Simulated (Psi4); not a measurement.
Property calculation, with input and output: SnHOF

System: SnHOF, SMILES [OH][Sn][F].
Method: PBE0/def2-TZVPP, RKS, dispersion D4, core potentials def2 (Psi4 1.11).

The geometry was optimised with PBE0/def2-TZVP.

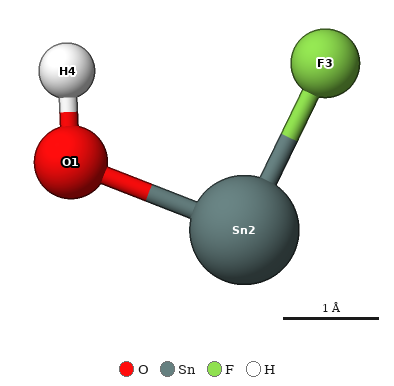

Figure 1. The structure as given in the input (ball-and-stick view, seen on its broad side; atoms are numbered from 1 in the order of the input). Sticks mark near contacts.

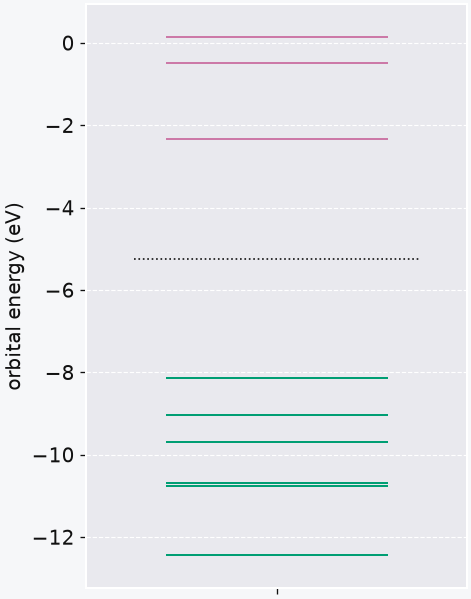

Figure 2. Orbital energies near the frontier; the dotted line parts filled from empty levels, and levels within 0.02 eV of each other stand side by side. Highest filled −8.15 eV, lowest empty −2.33 eV, 5.82 eV apart.

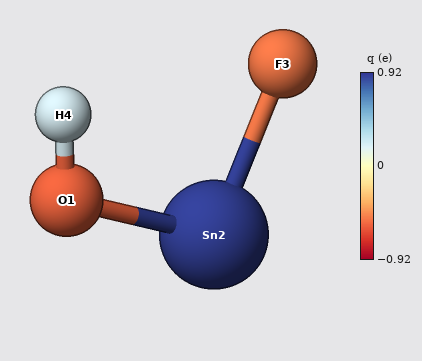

Figure 3. Mulliken charges, as the colour of each atom (ball-and-stick view, seen at a tilt; atoms are numbered from 1 in the order of the input). By element: O −0.57, Sn +0.88, F −0.51 and H +0.20 e.

The input that produced these results follows, with the program's output.

**Input (calc.in)**
```
memory 3.3 GB

molecule {
  O
  Sn 1 1.96341
  F 2 1.950455 1 94.5539
  H 1 0.962946 2 113.92267 3 -0.013
  symmetry c1
}

set {
  basis def2-TZVPP
  scf_type df
  dft_radial_points 99
  dft_spherical_points 590
}

e, wfn = energy('pbe0-d4', return_wfn=True)
oeprop(wfn, 'DIPOLE', 'MULLIKEN_CHARGES', 'LOWDIN_CHARGES', 'WIBERG_LOWDIN_INDICES')
```

Launch command:
```bash
psi4 -n 2 calc.in calc.out
```

**Output**
```
Psi4 1.11 release

   => Loading Basis Set <=

    Name: DEF2-TZVPP
    Role: ORBITAL
    Keyword: BASIS

    !!!  WARNING: ECP capability is in beta. Please check occupations closely.  !!!

   => PBE0-D4(BJ,EEQ)ATM: Empirical Dispersion <=

        a1 =       0.400856
        a2 =       5.029288
       alp =      16.000000
        s6 =       1.000000
        s8 =       1.200655
        s9 =       1.000000
        ga =       3.000000
        gc =       2.000000
        wf =       6.000000

         ---------------------------------------------------------
                                   SCF
                              RKS Reference
                        2 Threads,   3147 MiB Core
         ---------------------------------------------------------

  ==> Geometry <==

    Molecular point group: c1
    Full point group: C1

    Geometry (in Angstrom), charge = 0, multiplicity = 1:

       Center              X                  Y                   Z               Mass
    ------------   -----------------  -----------------  -----------------  -----------------
         O           -0.000001291050     0.242622503524    -1.765628557615    15.994914619570
         SN          -0.000001291050     0.242622503524     0.197781442385   119.902201630000
         F           -0.000001291050    -1.701675073100     0.352641510052    18.998403162730
         H            0.000198425157    -0.637600233065    -2.156106332937     1.007825032230

  Running in c1 symmetry.

  Rotational constants: A =      0.32822  B =      0.22885  C =      0.13483 [cm^-1]
  Rotational constants: A =   9839.64275  B =   6860.71088  C =   4042.24639 [MHz]
  Nuclear repulsion =  125.182303949158396

  Charge       = 0
  Multiplicity = 1
  Electrons    = 40
  Nalpha       = 20
  Nbeta        = 20

  ==> Algorithm <==

  SCF Algorithm Type is DF.
  DIIS enabled.
  MOM disabled.
  Fractional occupation disabled.
  Guess Type is SAD.
  Energy threshold   = 1.00e-06
  Density threshold  = 1.00e-06
  Integral threshold = 1.00e-12

  ==> Primary Basis <==

  Basis Set: DEF2-TZVPP
    Blend: DEF2-TZVPP
    Number of shells: 44
    Number of basis functions: 126
    Number of Cartesian functions: 146
    Spherical Harmonics?: true
    Max angular momentum: 3

  Core potential: DEF2-TZVPP
    Number of shells: 4
    Number of ECP primitives: 18
    Number of ECP core electrons: 28
    Max angular momentum: 3

  ==> DFT Potential <==

   => LibXC <=

    Version 7.1.2

   => Composite Functional: PBE0-D4BJEEQATM <=

    PBE0-d4bjeeqatm Hyb-GGA Exchange-Correlation Functional

    Deriv               =              1
    GGA                 =           TRUE
    Meta                =          FALSE

    Exchange Hybrid     =           TRUE
    MP2 Hybrid          =          FALSE

   => Exchange Functionals <=

    0.7500   Perdew, Burke & Ernzerhof

   => Exact (HF) Exchange <=

    0.2500               HF

   => Correlation Functionals <=

    1.0000   Perdew, Burke & Ernzerhof

   => LibXC Density Thresholds  <==

    XC_HYB_GGA_XC_PBEH:  1.00E-15

   => Molecular Quadrature <=

    Radial Scheme          =       TREUTLER
    Pruning Scheme         =           NONE
    Nuclear Scheme         =       TREUTLER

    Blocking Scheme        =         OCTREE
    BS radius alpha        =              1
    Pruning alpha          =              1
    Radial Points          =             99
    Spherical Points       =            590
    Total Points           =         224748
    Total Blocks           =           1714
    Max Points             =            256
    Max Functions          =            125
    Weights Tolerance      =       1.00E-15

   => Loading Basis Set <=

    Name: (DEF2-TZVPP AUX)
    Role: JKFIT
    Keyword: DF_BASIS_SCF

  ==> Integral Setup <==

  DFHelper Memory: AOs need 0.051 GiB; user supplied 1.682 GiB.
  SCF_SUBTYPE=INCORE selected. In-core MEM_DF algorithm will be used.
  Using in-core AOs.

  ==> MemDFJK: Density-Fitted J/K Matrices <==

    J tasked:                   Yes
    K tasked:                   Yes
    wK tasked:                   No
    Memory [MiB]:              1721
    Algorithm:                 Core
    Schwarz Cutoff:           1E-12
    Mask sparsity (%):       1.8644
    Fitting Condition:        1E-10

   => Auxiliary Basis Set <=

  Basis Set: (DEF2-TZVPP AUX)
    Blend: DEF2-UNIVERSAL-JKFIT
    Number of shells: 102
    Number of basis functions: 390
    Number of Cartesian functions: 515
    Spherical Harmonics?: true
    Max angular momentum: 5

  Cached 100.0% of DFT collocation blocks in 0.623 [GiB].

  Minimum eigenvalue in the overlap matrix is 2.4405248072E-03.
  Reciprocal condition number of the overlap matrix is 4.5243190306E-04.
    Using symmetric orthogonalization.

  ==> Pre-Iterations <==

  SCF Guess: Superposition of Atomic Densities via on-the-fly atomic UHF (no occupation information).

 WARNING: Atomic UHF is not converging! Try casting from a smaller basis or call Rob at CCMST.
   -------------------------
    Irrep   Nso     Nmo
   -------------------------
     A        126     126
   -------------------------
    Total     126     126
   -------------------------

  ==> Iterations <==

                           Total Energy        Delta E     RMS |[F,P]|

   @DF-RKS iter SAD:  -388.26362397761721   -3.88264e+02   0.00000e+00
   @DF-RKS iter   1:  -389.59502253456083   -1.33140e+00   7.99262e-03 ADIIS/DIIS
   @DF-RKS iter   2:  -388.10272163063274    1.49230e+00   1.57470e-02 ADIIS/DIIS
   @DF-RKS iter   3:  -389.89648983653626   -1.79377e+00   3.22523e-03 ADIIS/DIIS
   @DF-RKS iter   4:  -389.95121377161587   -5.47239e-02   1.32781e-03 ADIIS/DIIS
   @DF-RKS iter   5:  -389.95725876525785   -6.04499e-03   6.93878e-04 ADIIS/DIIS
   @DF-RKS iter   6:  -389.95956630596612   -2.30754e-03   1.08151e-04 ADIIS/DIIS
   @DF-RKS iter   7:  -389.95964190773401   -7.56018e-05   2.55404e-05 DIIS
   @DF-RKS iter   8:  -389.95964571365175   -3.80592e-06   4.44666e-06 DIIS
   @DF-RKS iter   9:  -389.95964582531207   -1.11660e-07   8.33350e-07 DIIS
  Energy and wave function converged.

  ==> Post-Iterations <==

   Electrons on quadrature grid:
      Ntotal   =   39.9999973954 ; deviation = -2.605e-06

    Orbital Energies [Eh]
    ---------------------

    Doubly Occupied:

       1A    -24.706093     2A    -19.196203     3A     -5.163926
       4A     -3.502208     5A     -3.494859     6A     -3.490567
       7A     -1.155756     8A     -1.077725     9A     -1.063520
      10A     -1.059746    11A     -1.053915    12A     -1.047355
      13A     -0.974621    14A     -0.526406    15A     -0.457184
      16A     -0.395419    17A     -0.392619    18A     -0.356326
      19A     -0.331969    20A     -0.299400

    Virtual:

      21A     -0.085756    22A     -0.018298    23A      0.004965
      24A      0.090899    25A      0.107243    26A      0.128057
      27A      0.147625    28A      0.211348    29A      0.215686
      30A      0.220176    31A      0.232681    32A      0.261683
      33A      0.303273    34A      0.426717    35A      0.518732
      36A      0.526768    37A      0.560740    38A      0.603643
      39A      0.652594    40A      0.659011    41A      0.666112
      42A      0.681126    43A      0.688764    44A      0.697542
      45A      0.739057    46A      0.761234    47A      0.810935
      48A      0.818341    49A      0.832487    50A      0.858100
      51A      0.953883    52A      0.976340    53A      1.013645
      54A      1.076640    55A      1.094347    56A      1.102317
      57A      1.128815    58A      1.156596    59A      1.258381
      60A      1.282312    61A      1.741176    62A      1.794882
      63A      1.824815    64A      1.902617    65A      1.991262
      66A      2.012079    67A      2.034654    68A      2.155085
      69A      2.197151    70A      2.249090    71A      2.297460
      72A      2.305809    73A      2.331233    74A      2.407341
      75A      2.425804    76A      2.446770    77A      2.526201
      78A      2.611312    79A      2.633192    80A      2.814238
      81A      3.061609    82A      3.241584    83A      3.258636
      84A      3.287456    85A      3.296858    86A      3.358754
      87A      3.447718    88A      3.614110    89A      3.614737
      90A      3.809641    91A      3.990550    92A      4.016037
      93A      4.115430    94A      4.233535    95A      4.867681
      96A      5.184249    97A      5.201190    98A      5.437604
      99A      5.468671   100A      6.406206   101A      6.453479
     102A      6.486422   103A      6.610382   104A      6.656444
     105A      6.781745   106A      6.932681   107A      6.935407
     108A      6.938673   109A      6.939383   110A      6.943052
     111A      6.955625   112A      6.964588   113A      7.150864
     114A      7.360829   115A      8.347108   116A      8.355417
     117A      8.475191   118A      8.505015   119A      8.730808
     120A     36.199796   121A     36.762875   122A     36.922868
     123A     37.000352   124A     43.618388   125A     56.935956
     126A    113.567509

    Final Occupation by Irrep:
              A
    DOCC [    20 ]
    NA   [    20 ]
    NB   [    20 ]

  @DF-RKS Final Energy:  -389.95964582531207

   => Energetics <=

    Nuclear Repulsion Energy =            125.1823039491583955
    One-Electron Energy =                -870.7276779768858432
    Two-Electron Energy =                 384.0291724162273113
    DFT Exchange-Correlation Energy =     -28.4415479004399536
    Empirical Dispersion Energy =          -0.0018963133719729
    VV10 Nonlocal Energy =                  0.0000000000000000
    Total Energy =                       -389.9596458253120659

Computation Completed

Properties will be evaluated at   0.000000,   0.000000,   0.000000 [a0]

Properties computed using the SCF density matrix

 Multipole Moments:

 ------------------------------------------------------------------------------------
     Multipole            Electronic (a.u.)      Nuclear  (a.u.)        Total (a.u.)
 ------------------------------------------------------------------------------------

 L = 1.  Multiply by 2.5417464519 to convert [e a0] to [Debye]
 Dipole X            :         -0.0001596            0.0002798            0.0001202
 Dipole Y            :         17.0088072          -16.3914859            0.6173213
 Dipole Z            :         16.9277373          -16.5467622            0.3809751
 Magnitude           :                                                    0.7254155

 ------------------------------------------------------------------------------------

	total time  =         32 seconds =       0.53 minutes

Properties will be evaluated at   0.000000,   0.000000,   0.000000 [a0]
OEProp: No title given, name of density matrix used for the following properties is 'SCF density'

 Multipole Moments:

 ------------------------------------------------------------------------------------
     Multipole            Electronic (a.u.)      Nuclear  (a.u.)        Total (a.u.)
 ------------------------------------------------------------------------------------

 L = 1.  Multiply by 2.5417464519 to convert [e a0] to [Debye]
 Dipole X            :         -0.0001596            0.0002798            0.0001202
 Dipole Y            :         17.0088072          -16.3914859            0.6173213
 Dipole Z            :         16.9277373          -16.5467622            0.3809751
 Magnitude           :                                                    0.7254155

 ------------------------------------------------------------------------------------
  Mulliken Charges: (a.u.)
   Center  Symbol    Alpha    Beta     Spin     Total
       1     O     4.28447  4.28447  0.00000 -0.56893
       2    SN    10.56085 10.56085  0.00000  0.87830
       3     F     4.75593  4.75593  0.00000 -0.51187
       4     H     0.39875  0.39875  0.00000  0.20250

   Total alpha = 20.00000, Total beta = 20.00000, Total charge =  0.00000

  Lowdin Charges: (a.u.)
   Center  Symbol    Alpha    Beta     Spin     Total
       1     O     4.02955  4.02955  0.00000 -0.05910
       2    SN    10.72134 10.72134  0.00000  0.55732
       3     F     4.65882  4.65882  0.00000 -0.31763
       4     H     0.59029  0.59029  0.00000 -0.18059

  Total alpha = 20.00000, Total beta = 20.00000, Total charge =  0.00000

  Wiberg Bond Indices using Orthogonal Lowdin Orbitals:

  Irrep: 1 Size: 4 x 4

                 1                   2                   3                   4

    1     0.00000000000000     1.45754599704328     0.04199734212126     1.50047458778753
    2     1.45754599704328     0.00000000000000     1.36564555114818     0.19088786203931
    3     0.04199734212126     1.36564555114818     0.00000000000000     0.01340840544640
    4     1.50047458778753     0.19088786203931     0.01340840544640     0.00000000000000

  Atomic Valences:

 #  #
 Irrep: 1
      1:    3.000017926952070
      2:    3.014079410230764
      3:    1.421051298715837
      4:    1.704770855273237

    Psi4 run time: 0:00:32.58
```

**Summary**

```json
{"quantity": "outcome", "value": "converged"}
{"quantity": "total energy", "value": "−389.959646 hartree"}
{"quantity": "dispersion energy", "value": "−0.001896 hartree"}
{"quantity": "basis functions", "value": "126"}
{"quantity": "HOMO", "value": "−8.15 eV"}
{"quantity": "LUMO", "value": "−2.33 eV"}
{"quantity": "dipole moment", "value": "1.84 D"}
{"quantity": "hardware", "value": "2 threads of AMD EPYC (Zen 3), 189 GiB of memory available, shared host"}
{"quantity": "wall time", "value": "36 s (CPU time 65 s)"}
{"quantity": "peak memory", "value": "0.93 GiB"}
```
